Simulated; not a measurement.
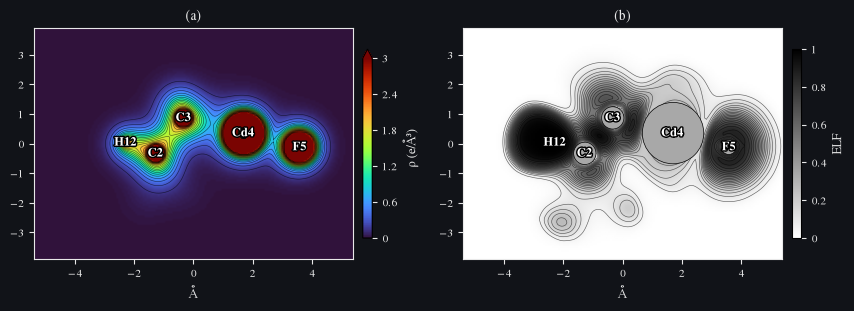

C₃H₇CdF. (a) electron density; (b) electron localisation function on the plane of atoms C3, C2 and H12. Grey discs cover the atomic cores in the ELF map.

Geometry: PBE0-D4/def2-SVP; core potentials replace the inner electrons of Cd.

Method: isolated molecule in a Gaussian basis; Kohn-Sham density functional theory, functional PBE0.

```xyz
12

C    -0.9378   -0.8991    0.4040
C     0.5146   -0.5402    0.6748
C     1.2677   -0.0267   -0.5471
Cd    0.3807    1.6453   -1.4601
F    -0.4364    3.1912   -2.3024
H    -1.5201   -0.0130    0.0923
H    -1.0225   -1.6446   -0.4034
H    -1.4311   -1.3160    1.2953
H     0.5618    0.2041    1.4882
H     2.3035    0.2490   -0.2938
H     1.3294   -0.8065   -1.3249
H     1.0350   -1.4349    1.0651
```

Describe what can be read from this map.

Answer. The section cuts through C, Cd, F and H sites.
C–C (1.52 Å): the density is about 1.7 e/Å³ at the midpoint; the ELF peaks at about 0.95 between the atoms, as expected for a shared electron pair.
Cd–F (1.94 Å): ρ is about 0.8 e/Å³ halfway; the ELF peaks at about 0.80 in the valence shell of F, 0.5 Å from its nucleus, and drops to about 0.15 between the two atoms.
C–Cd (2.10 Å): the density is about 0.75 e/Å³ at the midpoint; the ELF peaks at about 0.85 in the valence shell of C, 0.7 Å from its nucleus, and is about 0.35 at the midpoint.
C–H (1.11 Å): ρ is about 1.9 e/Å³ halfway; the ELF climbs to about 1 towards the hydrogen, as it does in any bond to H; a covalent bond by its length.
The ELF also peaks beside F5, away from the bonds: lone-pair regions.

The run behind this (12 atoms in its input) took 11 s on 2 threads of Arm Neoverse V2. Launch command: `dft run input.yaml --threads 2 --pin off --max-ram 5220MiB --events-out events.jsonl --progress --plain --runs-dir runs`. The host was shared, and the program was a development build.
